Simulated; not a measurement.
**PbO (P4/nmm): bands and what follows from them**

What do the bands of PbO (P4/nmm) imply? The runs give effective masses and transport coefficients.

Method: DFT r²SCAN, scalar-relativistic, plane waves, PAW.

2 further runs of the same task are left out: 2 set aside as unsound or not needed.

### 1 The system as given

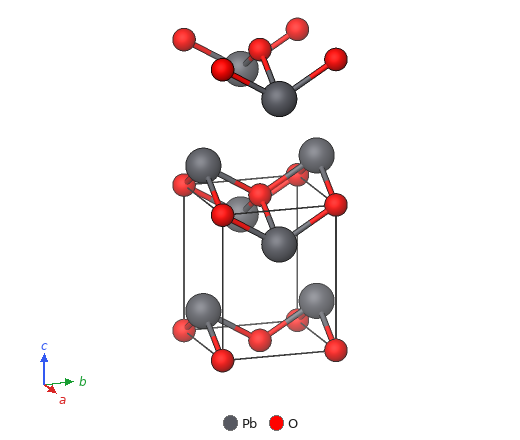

The starting structure, seen slightly off an axis (lead dark grey, oxygen red). 1×1×2 cells are drawn. Atoms on the faces are drawn again on the opposite ones.

As a file:

```
Pb O
1.0
     3.97808    0.00000    0.00000
     0.00000    3.97808    0.00000
     0.00000    0.00000    5.01271
Pb O
2 2
Direct
  0.50000 0.00000 0.23680
  0.00000 0.50000 0.76320
  0.00000 0.00000 0.00000
  0.50000 0.50000 0.00000
```

The cell is the measured one, not relaxed. At r²SCAN, an earlier run found 1.08 GPa for this cell of 19.832 Å³/atom (8×8×8 mesh), mesh gap 1.52 eV.

### 2 Bands on a fine mesh

input.yaml

```yaml
crystal:
  lattice:
    - [3.9780804971, 0.0, 0.0]
    - [0.0, 3.9780804971, 0.0]
    - [0.0, 0.0, 5.0127125567]
  atoms:
    - { symbol: Pb, position: [0.5, 0.0, 0.2368] }
    - { symbol: Pb, position: [0.0, 0.5, 0.7632] }
    - { symbol: O, position: [0.0, 0.0, 0.0] }
    - { symbol: O, position: [0.5, 0.5, 0.0] }
basis:
  ecutwfc: 500
  ecutrho_ratio: 4
kpoints:
  mp_grid: { grid: [8, 8, 8] }
hamiltonian:
  xc: r2scan
scf:
  occupations: { method: gaussian, width: 0.05 }
output:
  forces: true
  stress: true
  eigenvalues: true
  eigenstates:
    nscf_kmesh: { grid: [12, 12, 10] }
    de_dk: true
    e_range: [-2.5, 4.022177706963]
  write_density: true
  write_potential: true
  elf: true
  volumetric_format: npy
```

On the command line:

```sh
$ dft run input.yaml --threads 4 --pin off --max-ram 9216MiB --backend cpu --events-out ev --progress --plain --runs-dir out
```

Log:

```text
Warning: RAYON_NUM_THREADS=4 ignored (pool sized by the plan → 4); use --threads N
Engine: dft, x86_64-unknown-linux-gnu
Pseudopotentials: kind: paw
Pseudopotential: Pb, paw, valence charge 14, recommended cutoff 500 eV (meta_gga), Pb.paw
Pseudopotential: O, paw, valence charge 6, recommended cutoff 500 eV (meta_gga), O.paw
Functional definition: r2SCAN
  parameter k0 = 0.174
  parameter k1 = 0.065
  parameter a1 = 4.9479
  exchange = r2scan_x(k0 = k0, k1 = k1, a1 = a1)
  correlation = r2scan_c
Crystal: 4 atoms, lattice volume = 79.327 Å³
Basis set: ecut = 500 eV, 2019 PW (Γ), exchange–correlation on 120×120×160 points (64 copies of the dense FFT grid, shifted against one another)
Bands: 24, of which v1, the nominal top of the filled ones, is band 20 counted from 1 (19 counted from 0)
Symmetry: 16 space group operations
Space group: P4/nmm (ITA 129), of the structure as read, at distance tolerance 4.3e-5 Å
k-points: 75 of 512
Non-local potential: Pb, projectors of the file, l = 0: 2, l = 1: 2, l = 2: 2, l = 3: 2
Non-local potential: O, projectors of the file, l = 0: 2, l = 1: 2, l = 2: 1
PAW form: soft (Blöchl's): semilocal exchange-correlation on the pseudo side does not see the compensation charge
PAW frozen core: Pb, regenerated for the run's functional (the file was generated under x = pbe(κ = 0.804, μ = 0.2195149727645171), c = pbe(β = 0.06672455060314922))
PAW frozen core: O, regenerated for the run's functional (the file was generated under x = pbe(κ = 0.804, μ = 0.2195149727645171), c = pbe(β = 0.06672455060314922))
PAW one-centre angular grid: Pb, 590 points (default); XC on 160 Gauss nodes
PAW one-centre angular grid: O, 302 points (default); XC on 160 Gauss nodes
Initial density: superposition of atomic densities (neutral atoms: chi_scale 0, normalization atom), corrected by the library's trained network
Initial wavefunctions: pseudopotential atomic-orbital guess
Functional: x = r2scan, c = r2scan; τ floored in thin density (d = 2e-4 eV/Å³)
SCF iter   1: F=—  HF=-24978.589900 eV  |F-HF|=—  |Δ(HF+E_count)|=         —  Δρ=9.30e-3  dr2=6.18e-2  dr2_τ=1.02e-1  ethr=1.77e-3  ⟨swp⟩=6.1  Hψ=8243  notcnv=0
preconditioner: auto → Resta (q_TF=auto, 2.434 Å⁻¹)  ε∞=3.6  [insulator: Δε(μ)=1.573 eV  Ē_g=16.250 eV  σ=0.050 eV  W_gap=1.00  n_scr=18 (ndim 8)  ℏωp=26.4 eV  f_vac=0.036  D(μ)=0.00/eV (n_scr^D=0)  ε∞_Penn≈3.6]
SCF iter   2: F=—  HF=-24978.648615 eV  |F-HF|=—  |Δ(HF+E_count)|=   5.87e-2  Δρ=4.91e-3  dr2=1.00e-2  dr2_τ=1.46e-3  ethr=1.55e-4  ⟨swp⟩=2.5  Hψ=4246  notcnv=0
SCF iter   3: F=—  HF=-24978.648415 eV  |F-HF|=—  |Δ(HF+E_count)|=   2.01e-4  Δρ=1.52e-3  dr2=1.64e-3  dr2_τ=1.87e-4  ethr=2.51e-5  ⟨swp⟩=2.0  Hψ=3139  notcnv=0
SCF iter   4: F=—  HF=-24978.648463 eV  |F-HF|=—  |Δ(HF+E_count)|=   4.86e-5  Δρ=5.39e-4  dr2=1.22e-4  dr2_τ=2.00e-5  ethr=4.11e-6  ⟨swp⟩=2.7  Hψ=2971  notcnv=0
SCF iter   5: F=—  HF=-24978.648495 eV  |F-HF|=—  |Δ(HF+E_count)|=   3.19e-5  Δρ=1.36e-4  dr2=1.57e-5  dr2_τ=1.00e-6  ethr=3.05e-7  ⟨swp⟩=2.0  Hψ=2400  notcnv=0
SCF iter   6: F=—  HF=-24978.648500 eV  |F-HF|=—  |Δ(HF+E_count)|=   4.57e-6  Δρ=2.11e-5  dr2=3.22e-7  dr2_τ=3.11e-8  ethr=3.92e-8  ⟨swp⟩=2.3  Hψ=2815  notcnv=0
SCF iter   7: F=—  HF=-24978.648500 eV  |F-HF|=—  |Δ(HF+E_count)|=   2.88e-7  Δρ=9.96e-6  dr2=8.83e-8  dr2_τ=4.50e-9  ethr=8.04e-10  ⟨swp⟩=2.2  Hψ=3288  notcnv=0
SCF iter   8: F=—  HF=-24978.648500 eV  |F-HF|=—  |Δ(HF+E_count)|=   3.89e-9  Δρ=2.58e-6  dr2=5.79e-9  dr2_τ=1.45e-10  ethr=2.21e-10  ⟨swp⟩=2.1  Hψ=2323  notcnv=0
SCF iter   9: F=—  HF=-24978.648500 eV  |F-HF|=—  |Δ(HF+E_count)|=  1.71e-10  Δρ=3.93e-7  dr2=1.11e-10  dr2_τ=3.57e-12  ethr=1.45e-11  ⟨swp⟩=3.0  Hψ=3486  notcnv=0
SCF iter  10: F=-24978.648500 eV  HF=-24978.648500 eV  |F-HF|=1.09e-11  |Δ(HF+E_count)|=  1.82e-11  Δρ=1.01e-7  dr2=7.14e-12  dr2_τ=3.12e-13  ethr=1.00e-12  ⟨swp⟩=8.1  Hψ=10370  notcnv=0
SCF 1 converged in 10 iterations: F = -24978.648500 eV  dr2 = 7.14e-12
NSCF: frozen V_eff on 168 k-points
SCF converged after 10 iterations
Free energy (F): -24978.648500 eV
Harris-Foulkes:  -24978.648500 eV  (|F-HF|=1.09e-11)
Internal energy: -24978.648500 eV  (E = F + TS)
E sigma→0 (E₀):  -24978.648500 eV
Fermi energy:    9.101630 eV
--- Per-component energies (eV) ---
  E_band       = -129.402894
  E_kinetic    = 929.527685
  E_local      = -3118.907947  (includes V_loc(G=0)·N_el)
  E_nonlocal   = 799.241473
  E_hartree    = 1245.318452
  E_xc         = -562.419089
  E_vxc        = -500.062667  (∫ρ·V_xc dr)
  E_paw        = -21190.054788  (= ΣΔE_a)
  E_vpaw       = -764.339562  (= ΣTr[D̂ρ^β])
  E_aug_tail   = 0.002084  (compensation charges beyond the density's cutoff)
  E_vtau       = 34.499216  (kinetic-family band-sum trace: ∫τ·v_τ [+ j·A + Jᵃ·Aᵃ] dr)
  E_ewald      = -3083.223492
  E_core_change = 1.867123  (= ΣΔE_core)
  E_smearing   = -0.000000  (= −TS)
  E_closure    = -0.000000  (closes the sum)
  Σ components = -24978.648500   (vs F -24978.648500, Δ=0.00e0)
--- Forces (eV/Å), atoms counted from 1 ---
  atom   1  Pb     0.00000000     0.00000000    -0.05962971
  atom   2  Pb     0.00000000     0.00000000     0.05962971
  atom   3  O      0.00000000     0.00000000     0.00000000
  atom   4  O      0.00000000     0.00000000    -0.00000000
  max |Σ_I F_I| component: 0.00e0 eV/Å
--- Stress (GPa, compression-positive) ---
        1.114435       0.000000       0.000000
        0.000000       1.114435       0.000000
        0.000000       0.000000       0.998467
  P = ⅓ Tr σ = 1.0758 GPa (10.758 kbar)
--- Band table (eV; the first three rows and the last of 75) ---
  k-point 0: bands = ["-11.1264", "-10.5083", "-8.2577", "-8.2577", "-8.1938", "-8.1841", "-8.1073", "-8.0263", "-8.0263", "-8.0257", "-8.0079", "-6.8060", "1.0482", "1.4891", "3.9080", "3.9080", "6.4976", "6.5455", "6.5455", "8.3410", "11.1670", "14.2392", "14.3820", "14.3820"]
  k-point 1: bands = ["-11.1233", "-10.5063", "-8.2512", "-8.2512", "-8.1891", "-8.1875", "-8.1040", "-8.0342", "-8.0342", "-8.0280", "-8.0113", "-6.8034", "0.5237", "2.1207", "3.9301", "3.9301", "6.4921", "6.5423", "6.5423", "8.2503", "11.0234", "13.9164", "13.9164", "14.1466"]
  k-point 2: bands = ["-11.1156", "-10.5015", "-8.2330", "-8.2330", "-8.2012", "-8.1710", "-8.0949", "-8.0556", "-8.0556", "-8.0345", "-8.0205", "-6.7972", "-0.0138", "2.9545", "3.9846", "3.9846", "6.4789", "6.5339", "6.5339", "7.9589", "10.7984", "13.2945", "13.2945", "13.6493"]
  k-point 74: bands = ["-10.7003", "-10.7003", "-8.1330", "-8.1330", "-8.0931", "-8.0931", "-8.0681", "-8.0681", "-8.0476", "-8.0476", "-7.2674", "-7.2674", "0.0565", "0.0565", "4.3299", "4.3299", "5.9952", "5.9952", "7.1785", "7.1785", "12.1291", "12.1291", "13.5547", "13.5547"]
--- Fermi surface from the table of eigenstates not read: on its mesh, or on one of the eight of every second point, the electrons fill whole bands (an insulator's do; a metal wants a denser output.eigenstates.nscf_kmesh) ---
```

It took 17 s on 4 threads of Intel Xeon Platinum 8259CL at 2.50GHz (Skylake/Cascade Lake), shared host; peak memory 0.69 GiB.

Result: volume 19.832 Å³/atom, pressure 1.08 GPa, gap on the mesh 1.52 eV.

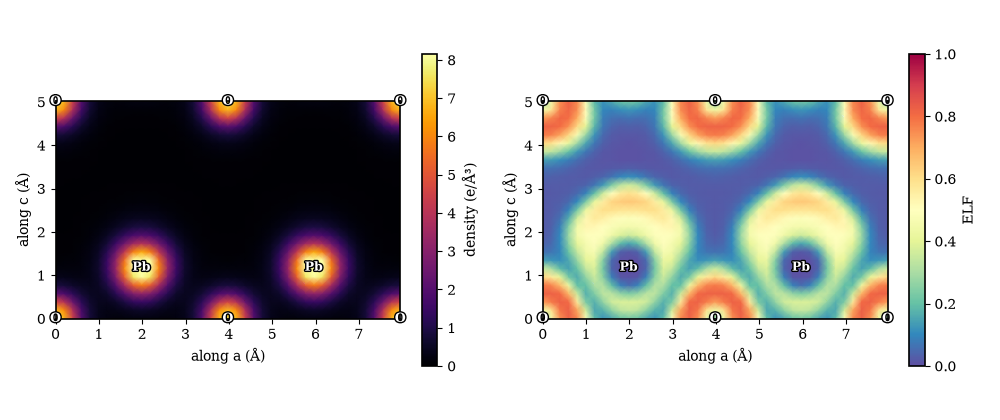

Density (left) and ELF (right) in a lattice plane of the grid's cell (edges 3.98 and 5.01 Å, at 0.000 of the third edge), which holds Pb and O. Only atoms in the plane are labelled; the density scale stops at 8.16 e/Å³. Both are smooth fields of the valence electrons: close to the nuclei they are not physical.

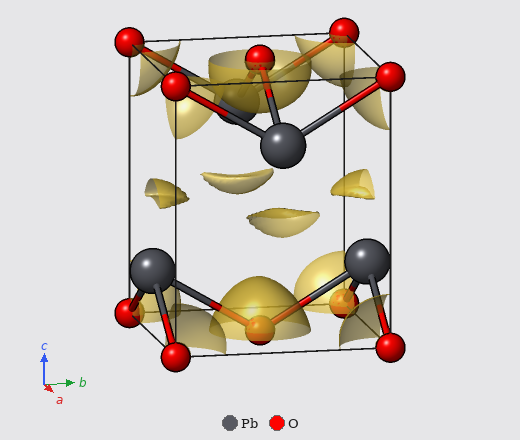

Surface of ELF = 0.59, drawn in one cell.

Outside the cores ELF peaks at 0.83 in the shell around O, 0.6 Å from O; 0.65 beside Pb, off the lines to its neighbours, 1.5 Å from Pb.

### 3 Levels about the band edges

input.yaml

```yaml
crystal:
  lattice:
    - [3.9780804971, 0.0, 0.0]
    - [0.0, 3.9780804971, 0.0]
    - [0.0, 0.0, 5.0127125567]
  atoms:
    - { symbol: Pb, position: [0.5, 0.0, 0.2368] }
    - { symbol: Pb, position: [0.0, 0.5, 0.7632] }
    - { symbol: O, position: [0.0, 0.0, 0.0] }
    - { symbol: O, position: [0.5, 0.5, 0.0] }
basis:
  ecutwfc: 500
  ecutrho_ratio: 4
kpoints:
  mp_grid: { grid: [8, 8, 8] }
hamiltonian:
  xc: r2scan
scf:
  occupations: { method: gaussian, width: 0.05 }
output:
  forces: true
  stress: true
  eigenvalues: true
  eigenstates:
    kpoints:
      - [0.0, 0.083333333, 0.0]
      - [0.007597574, 0.083333333, 0.0]
      - [-0.007597574, 0.083333333, 0.0]
      - [0.0, 0.090930907, 0.0]
      - [0.0, 0.075735759, 0.0]
      - [0.0, 0.083333333, 0.009573576]
      - [0.0, 0.083333333, -0.009573576]
      - [0.005372296, 0.08870563, 0.0]
      - [-0.005372296, 0.077961037, 0.0]
      - [0.005372296, 0.083333333, 0.00676954]
      - [-0.005372296, 0.083333333, -0.00676954]
      - [0.0, 0.08870563, 0.00676954]
      - [0.0, 0.077961037, -0.00676954]
      - [0.004386461, 0.087719795, 0.005527307]
      - [-0.004386461, 0.078946872, -0.005527307]
      - [-0.5, -0.5, 0.0]
      - [-0.492402426, -0.5, 0.0]
      - [-0.507597574, -0.5, 0.0]
      - [-0.5, -0.492402426, 0.0]
      - [-0.5, -0.507597574, 0.0]
      - [-0.5, -0.5, 0.009573576]
      - [-0.5, -0.5, -0.009573576]
      - [-0.494627704, -0.494627704, 0.0]
      - [-0.505372296, -0.505372296, 0.0]
      - [-0.494627704, -0.5, 0.00676954]
      - [-0.505372296, -0.5, -0.00676954]
      - [-0.5, -0.494627704, 0.00676954]
      - [-0.5, -0.505372296, -0.00676954]
      - [-0.495613539, -0.495613539, 0.005527307]
      - [-0.504386461, -0.504386461, -0.005527307]
    de_dk: true
    e_range: [-1.358357190333, 1.361689295248]
```

On the command line:

```sh
$ dft run input.yaml --threads 4 --pin off --max-ram 9216MiB --backend cpu --events-out ev --progress --plain --runs-dir out
```

Log:

```text
Warning: RAYON_NUM_THREADS=4 ignored (pool sized by the plan → 4); use --threads N
[... 10 set-up lines as earlier in the session ...]
Crystal: 4 atoms, lattice volume = 79.327 Å³
Basis set: ecut = 500 eV, 2019 PW (Γ), exchange–correlation on 120×120×160 points (64 copies of the dense FFT grid, shifted against one another)
Bands: 24, of which v1, the nominal top of the filled ones, is band 20 counted from 1 (19 counted from 0)
[... 2 set-up lines as earlier in the session ...]
k-points: 75 of 512
[... 10 set-up lines as earlier in the session ...]
SCF iter   1: F=—  HF=-24978.589900 eV  |F-HF|=—  |Δ(HF+E_count)|=         —  Δρ=9.30e-3  dr2=6.18e-2  dr2_τ=1.02e-1  ethr=1.77e-3  ⟨swp⟩=6.1  Hψ=8243  notcnv=0
preconditioner: auto → Resta (q_TF=auto, 2.434 Å⁻¹)  ε∞=3.6  [insulator: Δε(μ)=1.573 eV  Ē_g=16.250 eV  σ=0.050 eV  W_gap=1.00  n_scr=18 (ndim 8)  ℏωp=26.4 eV  f_vac=0.036  D(μ)=0.00/eV (n_scr^D=0)  ε∞_Penn≈3.6]
SCF iter   2: F=—  HF=-24978.648615 eV  |F-HF|=—  |Δ(HF+E_count)|=   5.87e-2  Δρ=4.91e-3  dr2=1.00e-2  dr2_τ=1.46e-3  ethr=1.55e-4  ⟨swp⟩=2.5  Hψ=4246  notcnv=0
SCF iter   3: F=—  HF=-24978.648415 eV  |F-HF|=—  |Δ(HF+E_count)|=   2.01e-4  Δρ=1.52e-3  dr2=1.64e-3  dr2_τ=1.87e-4  ethr=2.51e-5  ⟨swp⟩=2.0  Hψ=3139  notcnv=0
SCF iter   4: F=—  HF=-24978.648463 eV  |F-HF|=—  |Δ(HF+E_count)|=   4.86e-5  Δρ=5.39e-4  dr2=1.22e-4  dr2_τ=2.00e-5  ethr=4.11e-6  ⟨swp⟩=2.7  Hψ=2971  notcnv=0
SCF iter   5: F=—  HF=-24978.648495 eV  |F-HF|=—  |Δ(HF+E_count)|=   3.19e-5  Δρ=1.36e-4  dr2=1.57e-5  dr2_τ=1.00e-6  ethr=3.05e-7  ⟨swp⟩=2.0  Hψ=2400  notcnv=0
SCF iter   6: F=—  HF=-24978.648500 eV  |F-HF|=—  |Δ(HF+E_count)|=   4.57e-6  Δρ=2.11e-5  dr2=3.22e-7  dr2_τ=3.11e-8  ethr=3.92e-8  ⟨swp⟩=2.3  Hψ=2815  notcnv=0
SCF iter   7: F=—  HF=-24978.648500 eV  |F-HF|=—  |Δ(HF+E_count)|=   2.88e-7  Δρ=9.96e-6  dr2=8.83e-8  dr2_τ=4.50e-9  ethr=8.04e-10  ⟨swp⟩=2.2  Hψ=3288  notcnv=0
SCF iter   8: F=—  HF=-24978.648500 eV  |F-HF|=—  |Δ(HF+E_count)|=   3.89e-9  Δρ=2.58e-6  dr2=5.79e-9  dr2_τ=1.45e-10  ethr=2.21e-10  ⟨swp⟩=2.1  Hψ=2323  notcnv=0
SCF iter   9: F=—  HF=-24978.648500 eV  |F-HF|=—  |Δ(HF+E_count)|=  1.71e-10  Δρ=3.93e-7  dr2=1.11e-10  dr2_τ=3.57e-12  ethr=1.45e-11  ⟨swp⟩=3.0  Hψ=3486  notcnv=0
SCF iter  10: F=-24978.648500 eV  HF=-24978.648500 eV  |F-HF|=1.09e-11  |Δ(HF+E_count)|=  1.82e-11  Δρ=1.01e-7  dr2=7.14e-12  dr2_τ=3.12e-13  ethr=1.00e-12  ⟨swp⟩=8.1  Hψ=10370  notcnv=0
SCF 1 converged in 10 iterations: F = -24978.648500 eV  dr2 = 7.14e-12
NSCF: frozen V_eff on 30 k-points
SCF converged after 10 iterations
Free energy (F): -24978.648500 eV
Harris-Foulkes:  -24978.648500 eV  (|F-HF|=1.09e-11)
Internal energy: -24978.648500 eV  (E = F + TS)
E sigma→0 (E₀):  -24978.648500 eV
Fermi energy:    9.101630 eV
--- Per-component energies (eV) ---
  E_band       = -129.402894
  E_kinetic    = 929.527685
  E_local      = -3118.907947  (includes V_loc(G=0)·N_el)
  E_nonlocal   = 799.241473
  E_hartree    = 1245.318452
  E_xc         = -562.419089
  E_vxc        = -500.062667  (∫ρ·V_xc dr)
  E_paw        = -21190.054788  (= ΣΔE_a)
  E_vpaw       = -764.339562  (= ΣTr[D̂ρ^β])
  E_aug_tail   = 0.002084  (compensation charges beyond the density's cutoff)
  E_vtau       = 34.499216  (kinetic-family band-sum trace: ∫τ·v_τ [+ j·A + Jᵃ·Aᵃ] dr)
  E_ewald      = -3083.223492
  E_core_change = 1.867123  (= ΣΔE_core)
  E_smearing   = -0.000000  (= −TS)
  E_closure    = -0.000000  (closes the sum)
  Σ components = -24978.648500   (vs F -24978.648500, Δ=0.00e0)
--- Forces (eV/Å), atoms counted from 1 ---
  atom   1  Pb     0.00000000     0.00000000    -0.05962971
  atom   2  Pb     0.00000000     0.00000000     0.05962971
  atom   3  O      0.00000000     0.00000000     0.00000000
  atom   4  O      0.00000000     0.00000000    -0.00000000
  max |Σ_I F_I| component: 0.00e0 eV/Å
--- Stress (GPa, compression-positive) ---
        1.114435       0.000000       0.000000
        0.000000       1.114435       0.000000
        0.000000       0.000000       0.998467
  P = ⅓ Tr σ = 1.0758 GPa (10.758 kbar)
--- Band table (eV; the first three rows and the last of 75) ---
  k-point 0: bands = ["-11.1264", "-10.5083", "-8.2577", "-8.2577", "-8.1938", "-8.1841", "-8.1073", "-8.0263", "-8.0263", "-8.0257", "-8.0079", "-6.8060", "1.0482", "1.4891", "3.9080", "3.9080", "6.4976", "6.5455", "6.5455", "8.3410", "11.1670", "14.2392", "14.3820", "14.3820"]
  k-point 1: bands = ["-11.1233", "-10.5063", "-8.2512", "-8.2512", "-8.1891", "-8.1875", "-8.1040", "-8.0342", "-8.0342", "-8.0280", "-8.0113", "-6.8034", "0.5237", "2.1207", "3.9301", "3.9301", "6.4921", "6.5423", "6.5423", "8.2503", "11.0234", "13.9164", "13.9164", "14.1466"]
  k-point 2: bands = ["-11.1156", "-10.5015", "-8.2330", "-8.2330", "-8.2012", "-8.1710", "-8.0949", "-8.0556", "-8.0556", "-8.0345", "-8.0205", "-6.7972", "-0.0138", "2.9545", "3.9846", "3.9846", "6.4789", "6.5339", "6.5339", "7.9589", "10.7984", "13.2945", "13.2945", "13.6493"]
  k-point 74: bands = ["-10.7003", "-10.7003", "-8.1330", "-8.1330", "-8.0931", "-8.0931", "-8.0681", "-8.0681", "-8.0476", "-8.0476", "-7.2674", "-7.2674", "0.0565", "0.0565", "4.3299", "4.3299", "5.9952", "5.9952", "7.1785", "7.1785", "12.1291", "12.1291", "13.5547", "13.5547"]
```

It took 12 s on 4 threads of Intel Xeon Platinum 8259CL at 2.50GHz (Skylake/Cascade Lake), shared host; peak memory 0.68 GiB.

Result: volume 19.832 Å³/atom, pressure 1.08 GPa, mesh gap 1.52 eV.

[end of part 1 of 2]
